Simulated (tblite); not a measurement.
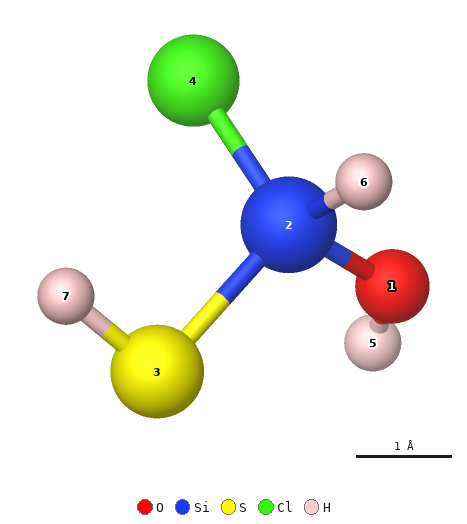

Figure 1. The input geometry (ball-and-stick view, seen at a tilt; atoms are numbered from 1 in the order of the input). Bond lengths as drawn: Cl–Si 2.02 Å, H–O 0.95 Å, H–S 1.32 Å, H–Si 1.44 Å, O–Si 1.61 Å and S–Si 2.15 Å.

SiH$_{3}$SClO: geometry relaxation

The run: geometry relaxation of SiH$_{3}$SClO, SMILES O[SiH](S)Cl. Method and program: GFN2-xTB, R-SCC (tblite 0.8.0).

The geometry comes from this level: GFN2-xTB.

## What the program printed
```
step      energy/Eh       max grad     grad norm
   0    -15.238012222    3.514e-04    6.297e-04
   1    -15.238012440    9.883e-05    2.056e-04
   2    -15.238012482    6.560e-05    1.503e-04
   3    -15.238012525    6.602e-05    1.155e-04
   4    -15.238012542    6.821e-05    1.140e-04
   5    -15.238012568    5.055e-05    9.454e-05
   6    -15.238012585    3.288e-05    6.380e-05
   7    -15.238012589    1.963e-05    5.021e-05
converged: True - Optimization terminated successfully.
final geometry (angstrom)
O     -0.011864     1.590525    -0.463465
Si     0.034633     0.220549     0.381148
S      0.776496    -1.334618    -0.908997
Cl    -1.787320    -0.294239     1.080459
H     -0.338175     1.665304    -1.358017
H      0.957954     0.514645     1.451618
H      0.368276    -2.362157    -0.182746
Energy: -15.23801259 Eh
  MO   occupation   energy/eV
   9     2.0000     -12.6865
  10     2.0000     -12.3063
  11     2.0000     -12.1277
  12     2.0000     -11.5929
  13     2.0000     -10.6526
  14     0.0000      -5.6140
  15     0.0000      -4.7635
  16     0.0000      -4.4935
  17     0.0000      -3.9171
|mu|: 0.9832 D, components -0.4473 0.7694 0.4178
Charges: O1=-0.4458 Si2=+0.5719 S3=-0.3601 Cl4=-0.2379 H5=+0.3287 H6=-0.0233 H7=+0.1664
```

## Trajectory as extended XYZ (Å, eV, eV/Å), 8 frames, from step=0 to step=7
```
7
Properties=species:S:1:pos:R:3:forces:R:3 step=0 energy=-414.64744
O    -0.0117    1.5911   -0.4635    0.0049  -0.0100   0.0181
Si    0.0347    0.2207    0.3810   -0.0046   0.0041  -0.0031
S     0.7762   -1.3346   -0.9086    0.0050   0.0046  -0.0080
Cl   -1.7872   -0.2941    1.0804    0.0000  -0.0001   0.0000
H    -0.3382    1.6648   -1.3576   -0.0054   0.0041  -0.0171
H     0.9577    0.5146    1.4513    0.0041   0.0014   0.0043
H     0.3686   -2.3624   -0.1830   -0.0039  -0.0041   0.0056
7
Properties=species:S:1:pos:R:3:forces:R:3 step=1 energy=-414.64744
O    -0.0117    1.5910   -0.4633   -0.0014  -0.0021  -0.0027
Si    0.0346    0.2208    0.3810   -0.0022  -0.0021   0.0019
S     0.7762   -1.3346   -0.9087    0.0033   0.0021  -0.0051
Cl   -1.7872   -0.2941    1.0804   -0.0004  -0.0003   0.0001
H    -0.3382    1.6648   -1.3578    0.0005   0.0028  -0.0006
H     0.9577    0.5146    1.4514    0.0028   0.0008   0.0029
H     0.3685   -2.3624   -0.1829   -0.0026  -0.0012   0.0034
7
Properties=species:S:1:pos:R:3:forces:R:3 step=2 energy=-414.64744
O    -0.0117    1.5909   -0.4633   -0.0018  -0.0017  -0.0034
Si    0.0346    0.2208    0.3810   -0.0007  -0.0019   0.0020
S     0.7763   -1.3346   -0.9088    0.0021   0.0003  -0.0029
Cl   -1.7872   -0.2941    1.0804   -0.0007  -0.0004   0.0003
H    -0.3382    1.6649   -1.3578    0.0008   0.0025   0.0004
H     0.9578    0.5146    1.4514    0.0019   0.0005   0.0020
H     0.3685   -2.3625   -0.1829   -0.0017   0.0007   0.0017
7
Properties=species:S:1:pos:R:3:forces:R:3 step=3 energy=-414.64744
O    -0.0117    1.5909   -0.4633   -0.0013  -0.0019  -0.0015
Si    0.0345    0.2207    0.3810    0.0015  -0.0009   0.0011
S     0.7764   -1.3345   -0.9089    0.0001  -0.0020   0.0007
Cl   -1.7872   -0.2942    1.0804   -0.0009  -0.0006   0.0004
H    -0.3382    1.6650   -1.3579    0.0005   0.0021  -0.0003
H     0.9578    0.5146    1.4515    0.0004   0.0000   0.0003
H     0.3684   -2.3625   -0.1828   -0.0002   0.0034  -0.0008
7
Properties=species:S:1:pos:R:3:forces:R:3 step=4 energy=-414.64745
O    -0.0117    1.5908   -0.4634   -0.0010  -0.0019  -0.0005
Si    0.0345    0.2207    0.3811    0.0019  -0.0006   0.0005
S     0.7764   -1.3345   -0.9090   -0.0004  -0.0020   0.0016
Cl   -1.7873   -0.2942    1.0804   -0.0007  -0.0006   0.0004
H    -0.3382    1.6650   -1.3579    0.0003   0.0017  -0.0006
H     0.9579    0.5146    1.4515   -0.0001  -0.0002  -0.0002
H     0.3684   -2.3624   -0.1828    0.0000   0.0035  -0.0012
7
Properties=species:S:1:pos:R:3:forces:R:3 step=5 energy=-414.64745
O    -0.0118    1.5907   -0.4634   -0.0006  -0.0015   0.0006
Si    0.0346    0.2206    0.3811    0.0018  -0.0004  -0.0005
S     0.7764   -1.3346   -0.9090   -0.0006  -0.0009   0.0022
Cl   -1.7873   -0.2942    1.0804   -0.0001  -0.0006   0.0003
H    -0.3382    1.6651   -1.3579    0.0002   0.0011  -0.0008
H     0.9579    0.5146    1.4516   -0.0006  -0.0003  -0.0007
H     0.3683   -2.3623   -0.1828   -0.0001   0.0026  -0.0009
7
Properties=species:S:1:pos:R:3:forces:R:3 step=6 energy=-414.64745
O    -0.0118    1.5906   -0.4635   -0.0002  -0.0006   0.0009
Si    0.0346    0.2206    0.3811    0.0009  -0.0005  -0.0012
S     0.7765   -1.3346   -0.9090   -0.0003   0.0007   0.0017
Cl   -1.7873   -0.2942    1.0804    0.0007  -0.0005   0.0001
H    -0.3382    1.6653   -1.3580    0.0002   0.0004  -0.0005
H     0.9579    0.5147    1.4516   -0.0007  -0.0003  -0.0009
H     0.3683   -2.3622   -0.1827   -0.0006   0.0008  -0.0001
7
Properties=species:S:1:pos:R:3:forces:R:3 step=7 energy=-414.64745
O    -0.0119    1.5905   -0.4635   -0.0002  -0.0002   0.0005
Si    0.0346    0.2205    0.3811    0.0003  -0.0005  -0.0010
S     0.7765   -1.3346   -0.9090    0.0001   0.0010   0.0010
Cl   -1.7873   -0.2942    1.0805    0.0010  -0.0005   0.0000
H    -0.3382    1.6653   -1.3580    0.0003   0.0003  -0.0002
H     0.9579    0.5146    1.4516   -0.0006  -0.0003  -0.0007
H     0.3683   -2.3622   -0.1827   -0.0008   0.0001   0.0004
```

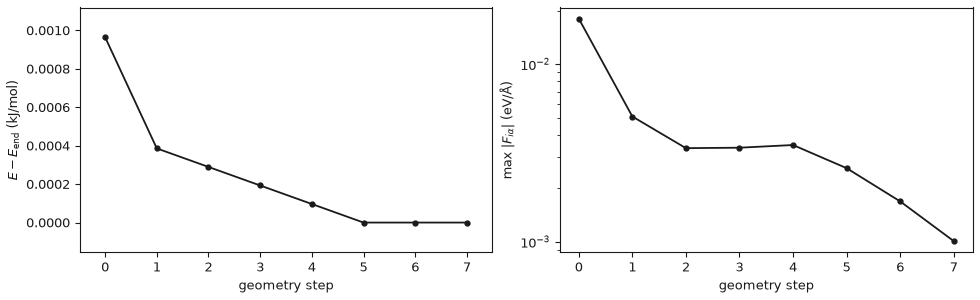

Figure 2. Progress of the relaxation, step by step (steps are counted from 0). No atom moves by more than 0.005 Å after the best rigid fit. After 7 geometry steps the energy has fallen by next to nothing (0.0 kJ/mol). The largest force component goes from 0.018 to 0.001 eV/Å.

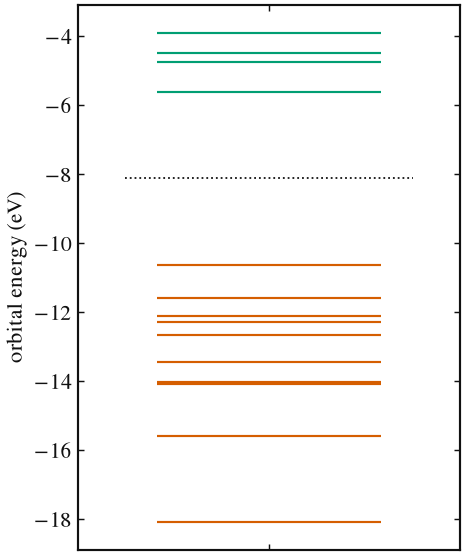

Figure 3. Orbital energies near the frontier; the dotted line parts filled from empty levels, and levels within 0.02 eV of each other stand side by side. Highest filled −10.65 eV, lowest empty −5.61 eV, 5.04 eV apart.

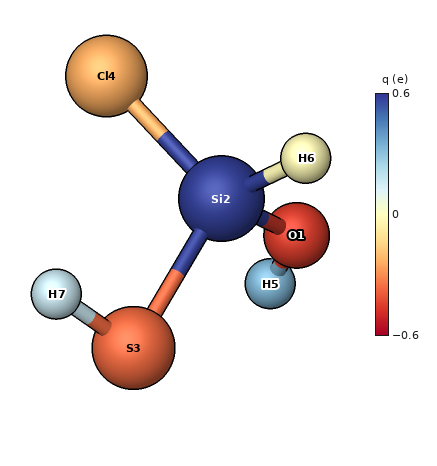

Figure 4. Mulliken charges, as the colour of each atom (ball-and-stick view, seen at a tilt; atoms are numbered from 1 in the order of the input). By element: O −0.45, Si +0.57, S −0.36, Cl −0.24 and H −0.02 to +0.33 e.

The run was set up as follows.

## Input file (job.py)
```python
# GFN2-xTB geometry optimisation
import json
import numpy as np
from tblite.interface import Calculator
from tblite.interface import symbols_to_numbers
from scipy.optimize import minimize

symbols = list(map(str, np.loadtxt("start.xyz", skiprows=2, usecols=0, dtype=str, ndmin=1)))
numbers = np.array(symbols_to_numbers(symbols))
positions = np.loadtxt("start.xyz", skiprows=2, usecols=(1, 2, 3), ndmin=2) / 0.52917721

xtb = Calculator("GFN2-xTB", numbers, positions, charge=0, uhf=0)
xtb.set("verbosity", 0)
xtb.set("accuracy", 0.01)
last, frames, energies, grads = [None], [], [], []

def fun(x):
    xtb.update(x.reshape(-1, 3))
    last[0] = xtb.singlepoint(last[0])
    return float(last[0].get('energy')), last[0].get('gradient').ravel()

def show(x):
    e, g = fun(x)
    frames.append(x.reshape(-1, 3).tolist())
    energies.append(e)
    grads.append(g.reshape(-1, 3).tolist())
    print(f"{len(energies) - 1:4d} {e:16.9f} {np.abs(g).max():12.3e} {np.linalg.norm(g):12.3e}")

print("step      energy/Eh       max grad     grad norm")
show(positions.ravel())
opt = minimize(fun, positions.ravel(), jac=True, method="BFGS", callback=show, options={"gtol": 3e-05, "maxiter": 500})
print("converged:", opt.success, "-", opt.message)
fun(opt.x)
wfn = last[0]
final = opt.x.reshape(-1, 3)
print("final geometry (angstrom)")
for s, p in zip(symbols, final * 0.529177210903):
    print(f"{s:<2} {p[0]:12.6f} {p[1]:12.6f} {p[2]:12.6f}")
print(f"Energy: {wfn.get('energy'):.8f} Eh")
eps = np.atleast_2d(wfn.get("orbital-energies")) * 27.211386
occ = np.atleast_2d(wfn.get("orbital-occupations"))
filled = occ.sum(axis=0) if eps.shape[0] == 1 else occ[0]
homo = np.nonzero(filled > 0.5)[0].max()
print("  MO   occupation   energy/eV")
for i in range(max(0, homo - 4), min(eps.shape[1], homo + 5)):
    print(f"{i + 1:4d} {filled[i]:10.4f} {eps[0, i]:12.4f}")
mu = wfn.get("dipole") * 2.541746
print(f"|mu|: {np.linalg.norm(mu):.4f} D, components " + " ".join(f"{c:.4f}" for c in mu))
q = wfn.get("charges")
print("Charges:", " ".join(f"{s}{i + 1}={c:+.4f}" for i, (s, c) in enumerate(zip(symbols, q))))
out = {k: np.asarray(wfn.get(k)).tolist() for k in ("energy", "gradient", "charges", "dipole", "orbital-energies", "orbital-occupations")}
out.update(symbols=symbols, positions=(positions * 0.529177210903).tolist(), final=final.tolist(), frames=frames, step_energies=energies, grads=grads, success=bool(opt.success))
json.dump(out, open("results.json", "w"))
```

## File start.xyz
```
7

O     -0.011700     1.591070    -0.463460
Si     0.034660     0.220730     0.380990
S      0.776190    -1.334640    -0.908650
Cl    -1.787210    -0.294140     1.080400
H     -0.338180     1.664810    -1.357640
H      0.957680     0.514580     1.451340
H      0.368560    -2.362400    -0.182980
```

Run as:
```bash
python job.py
```

## Summary

| quantity | value |
| --- | --- |
| outcome | converged |
| total energy | −15.238013 hartree |
| basis functions | 34 |
| largest force | 0.001 eV/Å |
| HOMO | −10.65 eV |
| LUMO | −5.61 eV |
| dipole moment | 0.98 D |
| hardware | 1 thread of Intel Xeon @ 2.70GHz, 189 GiB of memory available, shared host |
| wall time | 0.68 s |
| peak memory | 0.081 GiB |
